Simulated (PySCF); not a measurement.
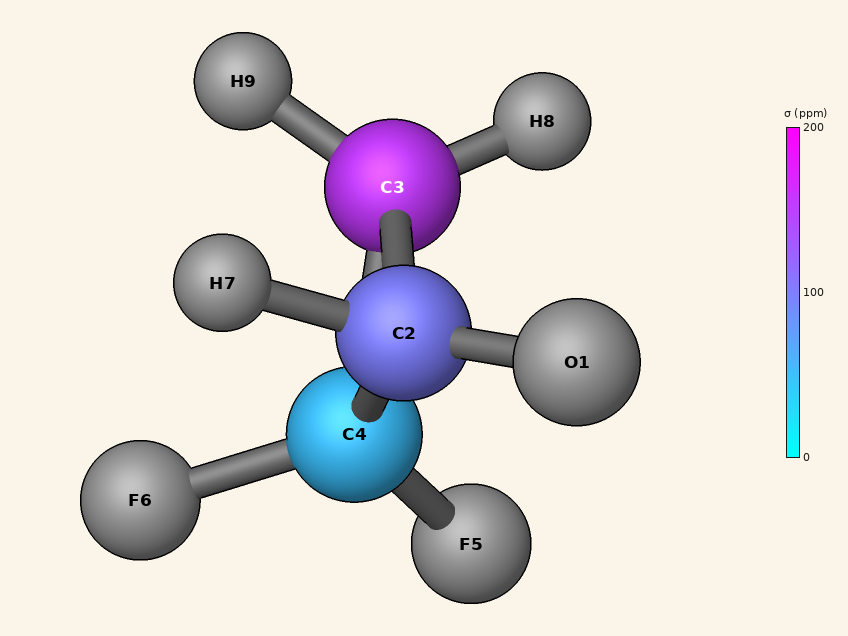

Atoms are coloured by their isotropic NMR shieldings (C only, the others grey). Charge −1, singlet. Geometry: a frame of a GFN2-xTB molecular-dynamics simulation, not a minimum. Properties computed with GIAO PBE0/pcSseg-1 NMR shielding, non-relativistic, gas phase (PySCF 2.14.0).

Give the isotropic NMR shieldings of the C atoms atom by atom.

```
atom  σ (ppm)
  C2     99.5
  C3    154.0
  C4     47.7
```

Run time: the PBE0/pcSseg-1 NMR shielding run behind this (9 atoms in its input) needed 21 s of wall time on one thread (processor not recorded).
